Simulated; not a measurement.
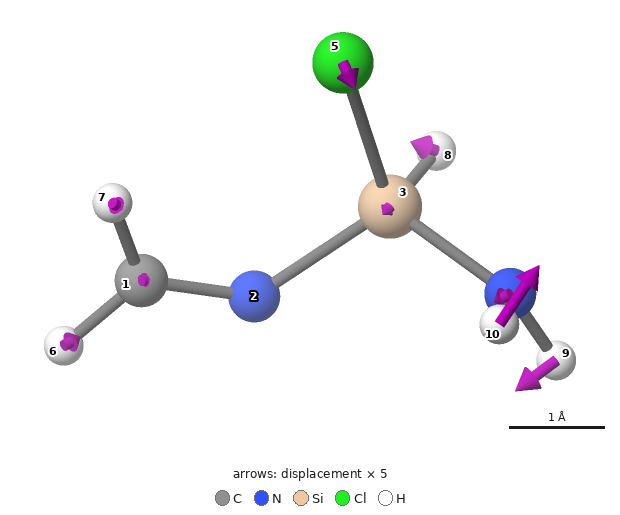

This is a relaxation of CH$_{5}$ClN$_{2}$Si. The starting structure is drawn; purple arrows show the displacements, magnified 5 times. The two geometries are superimposed by the best rigid fit.

The picture is a ball-and-stick view, seen at a tilt.

The start comes from PBE-D4/def2-SVP.

Level of theory: RKS PBE0-D4/def2-TZVP. Settings: force threshold 0.005 eV/Å; at most 150 steps.

**Which element moves most?**

Hydrogen: up to 0.15 Å, against 0.06 Å for chlorine.

**What did the optimiser do to the structure, and how much energy did it gain?**

After 18 accepted moves (20 points after the start) the energy has fallen by 1.62 kcal/mol. The largest force component goes from 0.76 to 0.0024 eV/Å. The line search rejected the trial steps at points 11, 19 of the run, counted from 0. The largest move after the best rigid fit is that of an H atom, 0.15 Å. By element the largest moves are H 0.15 Å, Cl 0.06 Å, N 0.05 Å, Si 0.02 Å, C 0.02 Å. Among the contacts that change: Cl–Si 2.100 → 2.067 Å, N–Si 1.759 → 1.728 Å, N–Si 1.725 → 1.698 Å, C–H 1.121 → 1.100 Å.

Run time: a run of the PBE0-D4/def2-TZVP relaxation behind this (10 atoms in its input) took 68 s of wall time on 4 threads of Arm Neoverse V2. The host was shared, so the time is rough. The program was a development build.
